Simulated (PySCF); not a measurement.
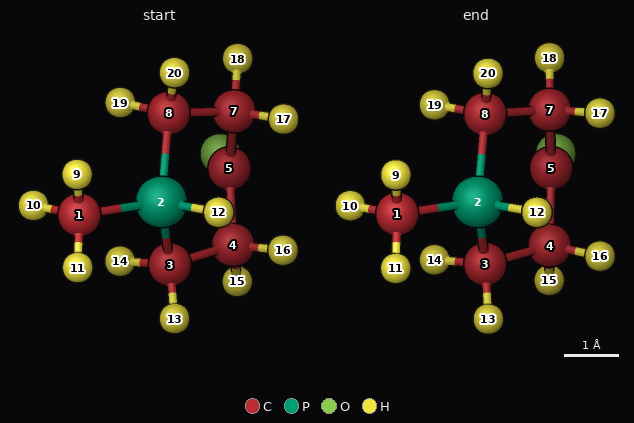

The structure of C$_{6}$H$_{12}$OP (charge +1) before (left) and after (right) a relaxation, at one scale.

The picture is a ball-and-stick view, seen from a free direction.

The start comes from GFN2-xTB. Its atoms were then displaced at random by about 0.01 Å.

Level of theory: PySCF 2.14.0, density-fitted response routines, PBE0-D3(BJ)/def2-SVP geometry optimisation, gas phase. 

### Summarise the run.

After 5 geometry steps the energy has fallen by 20.4 kJ/mol. The O atom moves most after the best rigid fit: 0.35 Å. Largest moves by element: O 0.35 Å, H 0.12 Å, C 0.09 Å, P 0.02 Å. Some distances before and after: C–C 1.483 → 1.534 Å, H–P 1.370 → 1.413 Å, C–H 1.059 → 1.100 Å, C–P 1.827 → 1.794 Å. Among the angles between lasting bonds that change: C–C–C 113.6° → 117.0°, H–C–H 112.3° → 109.2°, P–C–H 112.1° → 109.5°. The run took 100 s on 1 thread of Arm Neoverse V1, on a shared host.
